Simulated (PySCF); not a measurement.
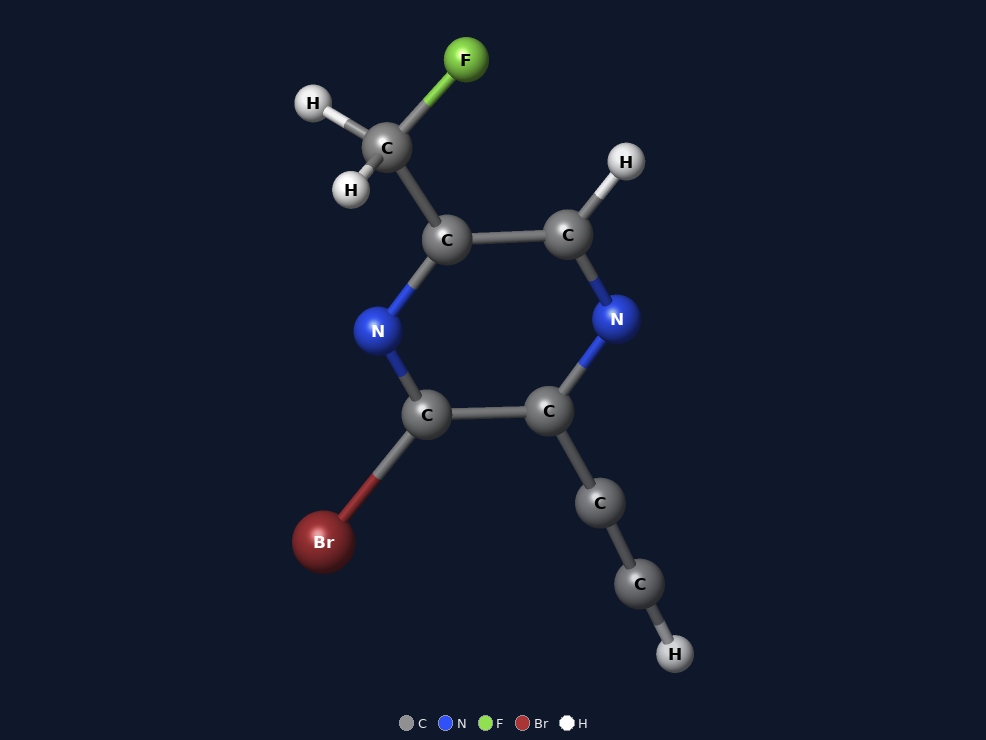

Computed geometry: GFN2-xTB optimisation. No frequency run is at hand to confirm it as a minimum. Method: PBE0/pcSseg-1, gas phase (PySCF 2.14.0).

Predict the main results.

The species is C₇H₄BrFN₂ (`C#Cc1ncc(CF)nc1Br`).
- dipole moment: 0.56 D
- HOMO energy (Kohn–Sham orbital): −7.52 eV
- LUMO energy (Kohn–Sham orbital): −2.24 eV
- HOMO–LUMO gap: 5.28 eV

The geometry is semi-empirical. Around Br such bond lengths and angles can be off by a tenth of an ångström or more and by several degrees, and values that hang on the shape move with them.

The PBE0/pcSseg-1 NMR shielding run behind this (15 atoms in its input) took 41 s of wall time on one thread of Arm Neoverse V2, with a peak memory of 0.96 GiB. The host was shared, so the time is rough.
